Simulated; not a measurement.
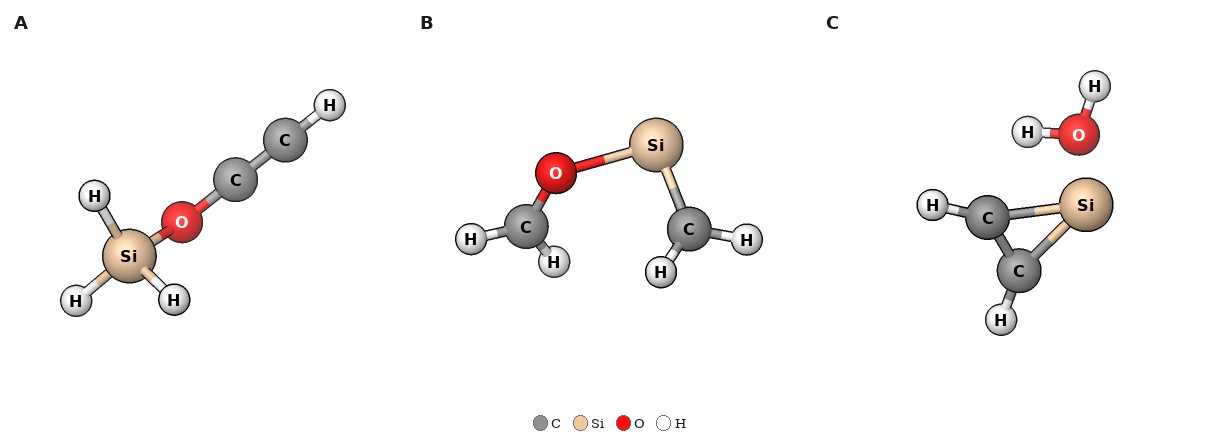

3 stationary structures of one formula. Geometries: PBE0-D4/def2-TZVP. Electronic energies: RHF-CCSD(T) (frozen core)/def2-TZVPP, without zero-point energy. No frequency run is at hand to confirm each as a minimum. Each is one conformer, not always the lowest.

**Which structure is the most stable?**

A is lowest (Cs); C lies 15.2 kcal/mol above it, B lies 26.9 kcal/mol above it (C1).

Timing: 3 timed runs behind this (CCSD(T)/def2-TZVPP; inputs of 8 atoms) took 20 to 89 s of wall time each, on 2 threads of Arm Neoverse N1 or Intel Xeon 6975P-C. The hosts were shared, and the program was a development build.
